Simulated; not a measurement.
# BP (NiAs type): the structure under pressure

The task, for BP (NiAs type): follow the structure under pressure.

Computed with an electronic-structure code (DFT r2SCAN, scalar-relativistic, plane waves, PAW, unless a step's input says otherwise).

## (1) Starting point

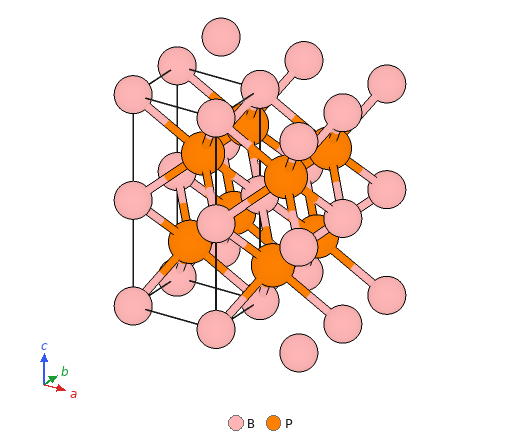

Start, viewed slightly off an axis; boron pink, phosphorus orange. 2×2×1 cells are drawn. Atoms on the faces are drawn again on the opposite ones.

Structure file:

```cif
data_structure
_symmetry_space_group_name_H-M 'P 1'
_symmetry_Int_Tables_number 1
_cell_length_a 2.9000
_cell_length_b 2.9000
_cell_length_c 4.9000
_cell_angle_alpha 90.000
_cell_angle_beta 90.000
_cell_angle_gamma 120.000
_cell_volume 35.69
loop_
_atom_site_label
_atom_site_type_symbol
_atom_site_fract_x
_atom_site_fract_y
_atom_site_fract_z
_atom_site_occupancy
B1 B 0.00000 0.00000 0.00000 1
B2 B 0.00000 0.00000 0.50000 1
P1 P 0.33333 0.66667 0.25000 1
P2 P 0.66667 0.33333 0.75000 1
```

## (2) Cell and atoms relaxed at 60 GPa

input.yaml

```yaml
crystal:
  lattice:
    - [2.9, 0.0, 0.0]
    - [-1.45, 2.511473671, 0.0]
    - [0.0, 0.0, 4.9]
  atoms:
    - { symbol: B, position: [0.0, 0.0, 0.0] }
    - { symbol: B, position: [0.0, 0.0, 0.5] }
    - { symbol: P, position: [0.3333333333, 0.6666666667, 0.25] }
    - { symbol: P, position: [0.6666666667, 0.3333333333, 0.75] }
scf:
  occupations: { method: gaussian, width: 0.1 }
output:
  forces: true
  stress: true
  eigenvalues: true
  write_density: true
  write_potential: true
  elf: true
  volumetric_format: npy
hamiltonian:
  xc: r2scan
basis:
  ecutwfc: 560
kpoints:
  mp_grid: { grid: [18, 18, 10] }
relax:
  f_tol: 0.003
  max_steps: 60
  cell: { stress_tol: 0.02, p_target: 60 }
```

The run is started by

```
$ dft run input.yaml --threads 1 --pin off --max-ram 2867MiB --backend cpu --events-out ev --progress --plain --runs-dir out
```

What it wrote:

```text
Engine: dft, x86_64-unknown-linux-gnu
Pseudopotentials: kind: paw
Pseudopotential: B, paw, valence charge 3, recommended cutoff 500 eV (meta_gga), B.paw
Pseudopotential: P, paw, valence charge 5, recommended cutoff 500 eV (meta_gga), P.paw
Functional definition: r2SCAN
  parameter k0 = 0.174
  parameter k1 = 0.065
  parameter a1 = 4.9479
  exchange = r2scan_x(k0 = k0, k1 = k1, a1 = a1)
  correlation = r2scan_c
Crystal: 4 atoms, lattice volume = 35.688 Å³
Basis set: ecut = 560 eV, 1099 PW (Γ), exchange–correlation on 96×96×160 points (64 copies of the dense FFT grid, shifted against one another)
Bands: 12, of which v1, the nominal top of the filled ones, is band 8 counted from 1 (7 counted from 0)
Symmetry: 24 space group operations
Space group: P63/mmc (ITA 194), of the structure as read, at distance tolerance 3.3e-5 Å
k-points: 222 of 3240
Non-local potential: B, projectors of the file, l = 0: 2, l = 1: 2, l = 2: 1
Non-local potential: P, projectors of the file, l = 0: 2, l = 1: 2, l = 2: 2
PAW form: soft (Blöchl's): semilocal exchange-correlation on the pseudo side does not see the compensation charge
PAW frozen core: B, regenerated for the run's functional (the file was generated under x = pbe(κ = 0.804, μ = 0.2195149727645171), c = pbe(β = 0.06672455060314922))
PAW frozen core: P, regenerated for the run's functional (the file was generated under x = pbe(κ = 0.804, μ = 0.2195149727645171), c = pbe(β = 0.06672455060314922))
PAW one-centre angular grid: B, 302 points (default); XC on 160 Gauss nodes
PAW one-centre angular grid: P, 302 points (default); XC on 160 Gauss nodes
Initial density: superposition of atomic densities (neutral atoms: chi_scale 0, normalization atom), corrected by the library's trained network
Initial wavefunctions: pseudopotential atomic-orbital guess
Functional: x = r2scan, c = r2scan; τ floored in thin density (d = 2e-4 eV/Å³)
SCF iter   1: F=—  HF=-1827.402357 eV  |F-HF|=—  |Δ(HF+E_count)|=         —  Δρ=7.76e-3  dr2=1.90e-2  dr2_τ=2.26e-1  ethr=1.77e-3  ⟨swp⟩=5.5  Hψ=17917  notcnv=0
preconditioner: auto → none  [metal: Δε(μ)=0.007 eV  Ē_g=11.308 eV  σ=0.100 eV  W_gap=0.04  n_scr=2 (ndim 8)  ℏωp=24.9 eV  f_vac=0.000  D(μ)=0.92/eV (n_scr^D=2)  sad-step TF]
SCF iter   2: F=—  HF=-1827.521238 eV  |F-HF|=—  |Δ(HF+E_count)|=   1.19e-1  Δρ=5.32e-3  dr2=7.32e-3  dr2_τ=1.66e-4  ethr=1.19e-4  ⟨swp⟩=2.0  Hψ=7063  notcnv=0  defer=41
SCF iter   3: F=—  HF=-1827.523322 eV  |F-HF|=—  |Δ(HF+E_count)|=   2.08e-3  Δρ=9.71e-4  dr2=3.11e-4  dr2_τ=3.19e-5  ethr=4.58e-5  ⟨swp⟩=2.6  Hψ=4548  notcnv=0  defer=41
SCF iter   4: F=—  HF=-1827.523294 eV  |F-HF|=—  |Δ(HF+E_count)|=   2.76e-5  Δρ=4.21e-4  dr2=3.14e-5  dr2_τ=3.36e-6  ethr=1.95e-6  ⟨swp⟩=2.7  Hψ=4472  notcnv=0  defer=41
SCF iter   5: F=—  HF=-1827.523312 eV  |F-HF|=—  |Δ(HF+E_count)|=   1.86e-5  Δρ=3.95e-5  dr2=4.31e-7  dr2_τ=1.42e-8  ethr=1.96e-7  ⟨swp⟩=2.8  Hψ=4599  notcnv=0  defer=41
SCF iter   6: F=-1827.523313 eV  HF=-1827.523313 eV  |F-HF|=1.63e-8  |Δ(HF+E_count)|=   1.22e-7  Δρ=1.25e-5  dr2=2.97e-8  dr2_τ=1.26e-9  ethr=6.25e-10  ⟨swp⟩=10.0  Hψ=21085  notcnv=0
SCF 1 converged in 6 iterations: F = -1827.523313 eV  dr2 = 2.97e-8
relax step   1: F+E_penalty+E_count = -1827.52331258 eV  Δ(F+E_penalty+E_count) = +0.000e0 eV  max|allowed force component| = 1.388e-16 eV/Å  Δτ_max = 0.0000 Å  P = +30.280 GPa  Ω = 35.688 Å³  (6 SCF iters, dr2 threshold 1.00e-7 eV, accepted)
Crystal: 4 atoms, lattice volume = 33.353 Å³
Basis set: ecut = 560 eV, 1015 PW (Γ), exchange–correlation on 96×96×160 points (64 copies of the dense FFT grid, shifted against one another)
Initial density: handed on by an earlier stage of this run
Initial wavefunctions: those handed on with the density
iter 1 solved again at ethr=2.31e-4 eV; its pass at ethr=3.10e-3 eV (dr2=3.70e-2 eV) is discarded
SCF iter   1: F=—  HF=-1826.923923 eV  |F-HF|=—  |Δ(HF+E_count)|=         —  Δρ=9.54e-3  dr2=3.68e-2  dr2_τ=1.90e-2  ethr=2.31e-4  ⟨swp⟩=1.0  Hψ=20647  notcnv=0
preconditioner: auto → none  [metal: Δε(μ)=0.011 eV  Ē_g=11.786 eV  σ=0.100 eV  W_gap=0.06  n_scr=2 (ndim 8)  ℏωp=25.7 eV  f_vac=0.000  D(μ)=0.85/eV (n_scr^D=2)]
SCF iter   2: F=—  HF=-1826.943477 eV  |F-HF|=—  |Δ(HF+E_count)|=   1.96e-2  Δρ=2.46e-3  dr2=1.50e-3  dr2_τ=3.12e-4  ethr=2.30e-4  ⟨swp⟩=2.0  Hψ=5124  notcnv=0
SCF iter   3: F=—  HF=-1826.943763 eV  |F-HF|=—  |Δ(HF+E_count)|=   2.86e-4  Δρ=1.04e-3  dr2=2.35e-4  dr2_τ=1.73e-5  ethr=9.37e-6  ⟨swp⟩=1.5  Hψ=3186  notcnv=0
SCF iter   4: F=—  HF=-1826.943822 eV  |F-HF|=—  |Δ(HF+E_count)|=   5.86e-5  Δρ=1.03e-4  dr2=2.32e-6  dr2_τ=7.14e-8  ethr=1.47e-6  ⟨swp⟩=2.2  Hψ=4449  notcnv=0
SCF iter   5: F=-1826.943822 eV  HF=-1826.943822 eV  |F-HF|=1.30e-7  |Δ(HF+E_count)|=   4.33e-7  Δρ=2.42e-5  dr2=2.35e-7  dr2_τ=1.07e-8  ethr=2.50e-9  ⟨swp⟩=11.1  Hψ=23410  notcnv=0
SCF 2 converged in 5 iterations: F = -1826.943822 eV  dr2 = 2.35e-7
relax step   2: F+E_penalty+E_count = -1826.94382213 eV  Δ(F+E_penalty+E_count) = +5.795e-1 eV  max|allowed force component| = 2.868e-16 eV/Å  Δτ_max = 0.0000 Å  P = +50.528 GPa  Ω = 33.353 Å³  energy of the carried Pulay correction = +2.626e-4 eV  (5 SCF iters, dr2 threshold 4.00e-7 eV, accepted)
Crystal: 4 atoms, lattice volume = 32.359 Å³
Basis set: ecut = 560 eV, 991 PW (Γ), exchange–correlation on 96×96×160 points (64 copies of the dense FFT grid, shifted against one another)
iter 1 solved again at ethr=5.61e-5 eV; its pass at ethr=3.10e-3 eV (dr2=8.98e-3 eV) is discarded
SCF iter   1: F=—  HF=-1826.595828 eV  |F-HF|=—  |Δ(HF+E_count)|=         —  Δρ=4.84e-3  dr2=8.96e-3  dr2_τ=4.47e-3  ethr=5.61e-5  ⟨swp⟩=1.0  Hψ=19809  notcnv=0
preconditioner: auto → none  [metal: Δε(μ)=0.022 eV  Ē_g=12.018 eV  σ=0.100 eV  W_gap=0.12  n_scr=2 (ndim 8)  ℏωp=26.1 eV  f_vac=0.000  D(μ)=0.75/eV (n_scr^D=2)]
SCF iter   2: F=—  HF=-1826.599862 eV  |F-HF|=—  |Δ(HF+E_count)|=   4.03e-3  Δρ=1.33e-3  dr2=4.26e-4  dr2_τ=7.29e-5  ethr=5.60e-5  ⟨swp⟩=2.2  Hψ=4186  notcnv=0
SCF iter   3: F=—  HF=-1826.599924 eV  |F-HF|=—  |Δ(HF+E_count)|=   6.23e-5  Δρ=5.22e-4  dr2=5.58e-5  dr2_τ=4.13e-6  ethr=2.66e-6  ⟨swp⟩=1.7  Hψ=3597  notcnv=0
SCF iter   4: F=—  HF=-1826.599937 eV  |F-HF|=—  |Δ(HF+E_count)|=   1.28e-5  Δρ=4.94e-5  dr2=4.01e-7  dr2_τ=1.52e-8  ethr=2.50e-9  ⟨swp⟩=9.4  Hψ=23467  notcnv=0
SCF iter   5: F=-1826.599937 eV  HF=-1826.599937 eV  |F-HF|=8.15e-9  |Δ(HF+E_count)|=   1.60e-7  Δρ=6.36e-6  dr2=1.40e-8  dr2_τ=8.85e-10  ethr=2.50e-9  ⟨swp⟩=9.5  Hψ=19080  notcnv=0
SCF 3 converged in 5 iterations: F = -1826.599937 eV  dr2 = 1.40e-8
relax step   3: F+E_penalty+E_count = -1826.59993689 eV  Δ(F+E_penalty+E_count) = +3.439e-1 eV  max|allowed force component| = 2.868e-16 eV/Å  Δτ_max = 0.0000 Å  P = +61.162 GPa  Ω = 32.359 Å³  energy of the carried Pulay correction = +3.795e-4 eV  (5 SCF iters, dr2 threshold 4.00e-7 eV, accepted)
Crystal: 4 atoms, lattice volume = 32.461 Å³
Basis set: ecut = 560 eV, 1003 PW (Γ), exchange–correlation on 96×96×160 points (64 copies of the dense FFT grid, shifted against one another)
iter 1 solved again at ethr=4.83e-7 eV; its pass at ethr=3.10e-3 eV (dr2=7.72e-5 eV) is discarded
SCF iter   1: F=—  HF=-1826.638288 eV  |F-HF|=—  |Δ(HF+E_count)|=         —  Δρ=4.45e-4  dr2=7.36e-5  dr2_τ=4.55e-5  ethr=4.83e-7  ⟨swp⟩=2.6  Hψ=19220  notcnv=0
preconditioner: auto → none  [metal: Δε(μ)=0.026 eV  Ē_g=11.991 eV  σ=0.100 eV  W_gap=0.15  n_scr=2 (ndim 8)  ℏωp=26.1 eV  f_vac=0.000  D(μ)=0.76/eV (n_scr^D=2)]
SCF iter   2: F=—  HF=-1826.638340 eV  |F-HF|=—  |Δ(HF+E_count)|=   5.25e-5  Δρ=1.08e-4  dr2=2.30e-6  dr2_τ=6.86e-7  ethr=4.60e-7  ⟨swp⟩=2.0  Hψ=4354  notcnv=0
SCF iter   3: F=-1826.638341 eV  HF=-1826.638341 eV  |F-HF|=1.54e-7  |Δ(HF+E_count)|=   5.45e-7  Δρ=4.63e-5  dr2=3.40e-7  dr2_τ=3.96e-8  ethr=2.50e-9  ⟨swp⟩=10.6  Hψ=21571  notcnv=0
SCF 4 converged in 3 iterations: F = -1826.638341 eV  dr2 = 3.40e-7
relax step   4: F+E_penalty+E_count = -1826.63834096 eV  Δ(F+E_penalty+E_count) = -3.840e-2 eV  max|allowed force component| = 1.480e-16 eV/Å  Δτ_max = 0.0000 Å  P = +60.034 GPa  Ω = 32.461 Å³  energy of the carried Pulay correction = +3.673e-4 eV  (3 SCF iters, dr2 threshold 4.00e-7 eV, accepted)
Crystal: 4 atoms, lattice volume = 32.465 Å³
iter 1 solved again at ethr=5.53e-8 eV; its pass at ethr=3.10e-3 eV (dr2=8.85e-6 eV) is discarded
SCF iter   1: F=—  HF=-1826.639968 eV  |F-HF|=—  |Δ(HF+E_count)|=         —  Δρ=2.20e-4  dr2=7.54e-6  dr2_τ=1.37e-6  ethr=5.53e-8  ⟨swp⟩=2.0  Hψ=19345  notcnv=0
preconditioner: auto → none  [metal: Δε(μ)=0.008 eV  Ē_g=11.993 eV  σ=0.100 eV  W_gap=0.05  n_scr=2 (ndim 8)  ℏωp=26.1 eV  f_vac=0.000  D(μ)=0.76/eV (n_scr^D=2)]
SCF iter   2: F=—  HF=-1826.639972 eV  |F-HF|=—  |Δ(HF+E_count)|=   3.59e-6  Δρ=1.15e-4  dr2=1.71e-6  dr2_τ=2.78e-8  ethr=4.71e-8  ⟨swp⟩=2.0  Hψ=4276  notcnv=0
SCF iter   3: F=-1826.639973 eV  HF=-1826.639973 eV  |F-HF|=1.32e-8  |Δ(HF+E_count)|=   1.40e-6  Δρ=1.71e-5  dr2=7.62e-8  dr2_τ=5.06e-9  ethr=8.40e-10  ⟨swp⟩=7.0  Hψ=18395  notcnv=0
SCF 5 converged in 3 iterations: F = -1826.639973 eV  dr2 = 7.62e-8
relax step   5: F+E_penalty+E_count = -1826.63997323 eV  Δ(F+E_penalty+E_count) = -1.632e-3 eV  max|allowed force component| = 4.441e-16 eV/Å  Δτ_max = 0.0000 Å  P = +60.006 GPa  Ω = 32.465 Å³  energy of the carried Pulay correction = +3.666e-4 eV  (3 SCF iters, dr2 threshold 1.34e-7 eV, accepted)
Initial wavefunctions: pseudopotential atomic-orbital guess (no wavefunctions were taken with the density)
iter 1 solved again at ethr=1.59e-7 eV; its pass at ethr=3.10e-3 eV (dr2=2.54e-5 eV) is discarded
SCF iter   1: F=—  HF=-1826.639610 eV  |F-HF|=—  |Δ(HF+E_count)|=         —  Δρ=5.89e-5  dr2=1.36e-7  dr2_τ=4.28e-7  ethr=1.59e-7  ⟨swp⟩=3.1  Hψ=26478  notcnv=0
preconditioner: auto → none  [metal: Δε(μ)=0.018 eV  Ē_g=11.993 eV  σ=0.100 eV  W_gap=0.10  n_scr=2 (ndim 8)  ℏωp=26.1 eV  f_vac=0.000  D(μ)=0.76/eV (n_scr^D=2)]
SCF iter   2: F=—  HF=-1826.639612 eV  |F-HF|=—  |Δ(HF+E_count)|=   1.96e-6  Δρ=3.01e-5  dr2=2.47e-8  dr2_τ=6.39e-8  ethr=8.52e-10  ⟨swp⟩=2.0  Hψ=4428  notcnv=0
SCF iter   3: F=—  HF=-1826.639612 eV  |F-HF|=—  |Δ(HF+E_count)|=   4.78e-7  Δρ=6.46e-6  dr2=2.27e-9  dr2_τ=2.15e-9  ethr=1.54e-10  ⟨swp⟩=2.0  Hψ=4433  notcnv=0
SCF iter   4: F=—  HF=-1826.639612 eV  |F-HF|=—  |Δ(HF+E_count)|=   2.07e-8  Δρ=7.77e-7  dr2=1.00e-10  dr2_τ=2.44e-11  ethr=1.42e-11  ⟨swp⟩=2.0  Hψ=4433  notcnv=0
SCF iter   5: F=-1826.639612 eV  HF=-1826.639612 eV  |F-HF|=3.41e-12  |Δ(HF+E_count)|=  6.30e-11  Δρ=4.71e-8  dr2=2.48e-13  dr2_τ=1.97e-13  ethr=1.00e-12  ⟨swp⟩=4.4  Hψ=13982  notcnv=0
SCF 6 converged in 5 iterations: F = -1826.639612 eV  dr2 = 2.48e-13
relax step   6: F+E_penalty+E_count = -1826.63961235 eV  Δ(F+E_penalty+E_count) = +3.609e-4 eV  max|allowed force component| = 5.921e-16 eV/Å  Δτ_max = 0.0000 Å  P = +60.008 GPa  Ω = 32.465 Å³  stress off target by 8.38e-3 GPa  SCF on the basis re-selected at this cell (its energy is not comparable with the rows above)  (5 SCF iters)
basis re-selected at this cell: Δ(F+E_penalty+E_count) = +3.609e-4 eV, ΔP = +0.002 GPa vs the last step (what re-selecting the basis moved, of the pressure what is left beyond the Pulay correction that the steps carried, after the strain that the cell walked since its last selection, with what the two solves' SCF thresholds leave and, on support functions, any second-order correction that the steps lacked; it is no measure of the basis error at this ecutwfc). This SCF's stress stands 8.38e-3 GPa from its target on what of the cell is left free (relax.cell.stress_tol is 2.00e-2 GPa) and its largest allowed force component is 5.92e-16 eV/Å (relax.f_tol is 3.00e-3 eV/Å): within both
SCF converged after 5 iterations
Free energy (F): -1826.639612 eV
Harris-Foulkes:  -1826.639612 eV  (|F-HF|=3.41e-12)
Internal energy: -1826.635816 eV  (E = F + TS)
E sigma→0 (E₀):  -1826.637714 eV
Entropy (-TS):   -0.003797 eV (-0.949 meV/atom)
Fermi energy:    15.910672 eV
--- Per-component energies (eV) ---
  E_band       = 118.910104
  E_kinetic    = 264.134454
  E_local      = -14.793817  (includes V_loc(G=0)·N_el)
  E_nonlocal   = 90.861891
  E_hartree    = 8.643878
  E_xc         = -189.306198
  E_vxc        = -228.138506  (∫ρ·V_xc dr)
  E_paw        = -1312.012427  (= ΣΔE_a)
  E_vpaw       = -21.512624  (= ΣTr[D̂ρ^β])
  E_aug_tail   = -0.000001  (compensation charges beyond the density's cutoff)
  E_vtau       = 11.070951  (kinetic-family band-sum trace: ∫τ·v_τ [+ j·A + Jᵃ·Aᵃ] dr)
  E_ewald      = -673.945027
  E_core_change = -0.218568  (= ΣΔE_core)
  E_smearing   = -0.003797  (= −TS)
  E_closure    = -0.000000  (closes the sum)
  Σ components = -1826.639612   (vs F -1826.639612, Δ=0.00e0)
--- Forces (eV/Å), atoms counted from 1 ---
  atom   1  B     -0.00000000     0.00000000     0.00000000
  atom   2  B     -0.00000000     0.00000000     0.00000000
  atom   3  P      0.00000000     0.00000000     0.00000000
  atom   4  P      0.00000000    -0.00000000     0.00000000
  max |Σ_I F_I| component: 2.22e-16 eV/Å
--- Stress (GPa, compression-positive) ---
       60.008382      -0.000000      -0.000000
       -0.000000      60.008382      -0.000000
       -0.000000      -0.000000      60.006203
  P = ⅓ Tr σ = 60.0077 GPa (600.077 kbar)
--- Band table (eV; the first three rows and the last of 222) ---
  k-point 0: bands = ["-4.9198", "0.4862", "2.3472", "14.2087", "14.2087", "16.2446", "17.4972", "17.4972", "19.1458", "19.1458", "22.2143", "22.8587"]
  k-point 1: bands = ["-4.8568", "-0.0746", "3.0229", "14.2668", "14.2668", "15.6316", "17.4188", "17.4188", "19.0887", "19.0887", "22.5415", "22.8837"]
  k-point 2: bands = ["-4.6681", "-0.9958", "4.2881", "14.2185", "14.4398", "14.4398", "17.1446", "17.1446", "19.0521", "19.0521", "22.1546", "22.1546"]
  k-point 221: bands = ["3.4773", "3.4773", "4.0563", "4.0563", "5.5077", "5.5077", "15.7052", "15.7052", "16.2033", "16.2033", "18.8860", "18.8860"]
--- Relaxed structure (5 steps of the walk, 5 accepted, 1 SCFs on fresh bases) ---
  F+E_penalty+E_count = -1826.63961235 eV   max|allowed force component| = 5.921e-16 eV/Å   (the final SCF, on the basis selected at the relaxed cell)
  cell:  # Å, volume = 32.4648 Å³
    - [2.824457417990132, 3.534188236344076e-36, 0.0]
    - [-1.412228708995066, 2.4460518758868566, 0.0]
    - [0.0, 0.0, 4.699072667158125]
  atoms:
    - { symbol: B, position: [1.1606449124669218e-34, -7.84825638519973e-35, 8.700257508126862e-37] }
    - { symbol: B, position: [1.3500639815957624e-34, -8.487300162111666e-35, 0.5] }
    - { symbol: P, position: [0.3333333333333334, 0.666666666666667, 0.25] }
    - { symbol: P, position: [0.6666666666666667, 0.33333333333333337, 0.7500000000000001] }
```

Wall time 90 s (1 thread of Intel Xeon at 2.30GHz, shared host); peak memory 0.59 GiB.

Step by step:

```csv
step,energy from step 1 (eV/cell),largest force component (eV/Å),pressure (GPa),volume (Å³)
1,0.0000,0.0000,30.28,35.69
2,0.5795,0.0000,50.53,33.35
3,0.9234,0.0000,61.16,32.36
4,0.8850,0.0000,60.03,32.46
5,0.8833,0.0000,60.01,32.46
6,0.8837,0.0000,60.01,32.46
```

Step 1 is the start. Step 6 repeats the geometry before it on a plane-wave basis chosen anew for that cell, so its energy need not be comparable with the rows above.

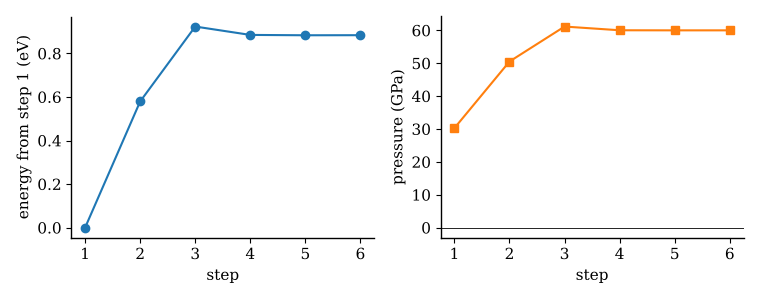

Energy and pressure along the relaxation.

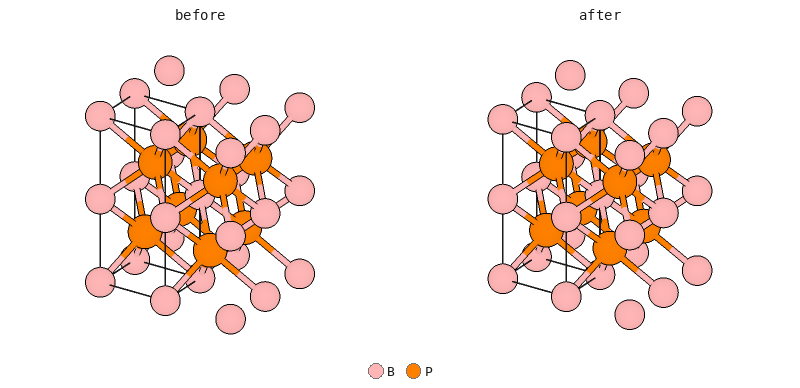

The structure before (left) and after (right) the relaxation, drawn at the same scale.

«Before» is this run's own start.

|  | before | after | change |
| --- | --- | --- | --- |
| a (Å) | 2.900 | 2.824 | -2.6 % |
| b (Å) | 2.900 | 2.824 | -2.6 % |
| c (Å) | 4.900 | 4.699 | -4.1 % |
| volume (Å³/atom) | 8.92 | 8.12 | -9.0 % |
| shortest distance (Å) | 2.075 | 2.010 | -3.1 % |
| space group (0.01 Å) | P6_3/mmc | P6_3/mmc | same |

The run keeps the 24 symmetry operations of the start, so it could not have lowered the symmetry.

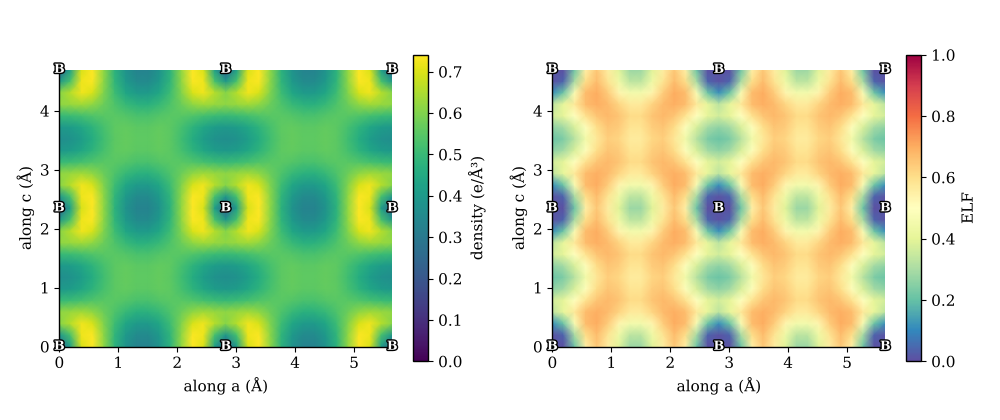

Density (left) and ELF (right) in a lattice plane of the grid's cell (edges 2.82 and 4.70 Å, at 1.000 of the third edge), which holds B. Only atoms in the plane are labelled. Both are smooth fields of the valence electrons: close to the nuclei they are not physical.

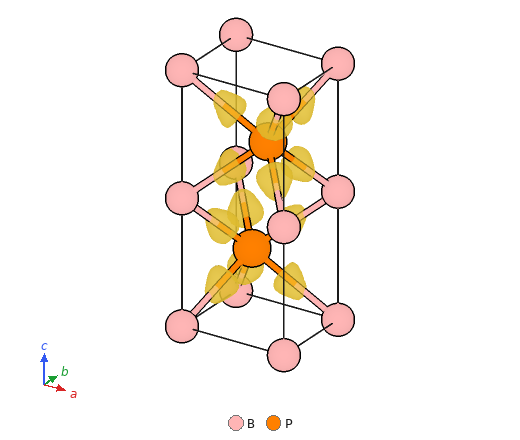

Surface of ELF = 0.79, drawn in one cell.

Outside the cores ELF peaks at 0.85 on the P–B line, 0.9 Å from P.

(Part 1 of 4 ends here.)
